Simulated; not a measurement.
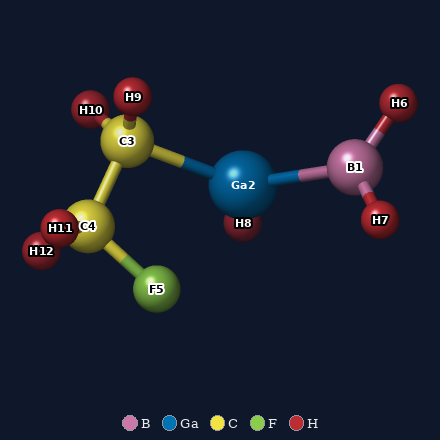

The system is C₂H₇BFGa, SMILES [BH2][GaH][CH2]CF; the picture shows the reference structure. 
- First axis: dihedral B1–Ga2–C3–C4. Second axis: dihedral H6–B1–Ga2–C3.
- Nothing is relaxed (all other coordinates rigid).
- The grid has 10 × 10 points.
- All energies are given in kJ/mol relative to the lowest grid point.
- Energies and slopes of some neighbouring points disagree (a jump in structure or state, or too coarse a mesh).
- All numbers below come from RHF-MP2, frozen core/def2-SVP.

Its coordinates:

```xyz
12

B    -2.5227   -0.2504    0.2810
Ga   -0.5199   -0.7395    0.5940
C     0.9422    0.6517    0.4949
C     1.5343    0.2576   -0.8340
F     0.6061   -0.6466   -1.4650
H    -3.2343    0.1286    1.1801
H    -3.0468   -0.3122   -0.8042
H    -0.0395   -2.1512    1.0800
H     0.5509    1.6780    0.4869
H     1.6686    0.5569    1.3137
H     1.6662    1.0780   -1.5520
H     2.4719   -0.3058   -0.7415
```

Range: dihedral B1–Ga2–C3–C4 from −180 to 144°; dihedral H6–B1–Ga2–C3 from −180 to 144°.

What landscape does the calculation give?

The lowest grid point is at dihedral B1–Ga2–C3–C4 = −108°, dihedral H6–B1–Ga2–C3 = −72°. Some other grid points that lie below all their computed neighbours, which need not make them true minima: dihedral B1–Ga2–C3–C4 = −108°, dihedral H6–B1–Ga2–C3 = 108° (0.06 kJ/mol higher); dihedral B1–Ga2–C3–C4 = 72°, dihedral H6–B1–Ga2–C3 = −72° (4.9 kJ/mol higher); dihedral B1–Ga2–C3–C4 = 72°, dihedral H6–B1–Ga2–C3 = 108° (5 kJ/mol higher). The highest grid point, dihedral B1–Ga2–C3–C4 = 0°, dihedral H6–B1–Ga2–C3 = 0°, lies 195 kJ/mol above the lowest.

```tsv
dihedral H6–B1–Ga2–C3 ↓, dihedral B1–Ga2–C3–C4 →	−180	−144	−108	−72	−36	0	36	72	108	144
144	127	45	9	23	69	151	63	12	34	114
108	116	34	0	18	53	75	47	5	24	102
72	118	36	1	24	81	62	30	6	26	104
36	132	47	10	32	128	120	33	14	38	117
0	138	53	16	32	116	195	53	18	43	124
−36	127	45	9	23	69	152	63	12	34	114
−72	116	34	0	18	52	75	47	5	24	103
−108	118	36	1	24	81	62	29	6	26	104
−144	131	47	10	33	127	120	33	14	38	117
−180	138	53	16	32	116	193	53	18	43	124
```

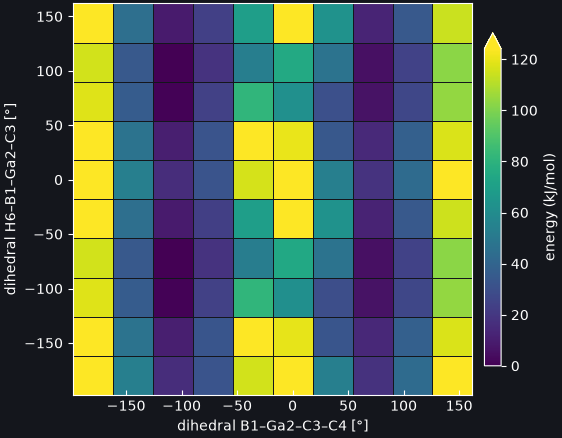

In the figure: one coloured cell a grid point, one colour for all values above the top of the scale.

The whole map (100 points run) took 41 min on 1 thread of Arm Neoverse N1, with other jobs on the host.
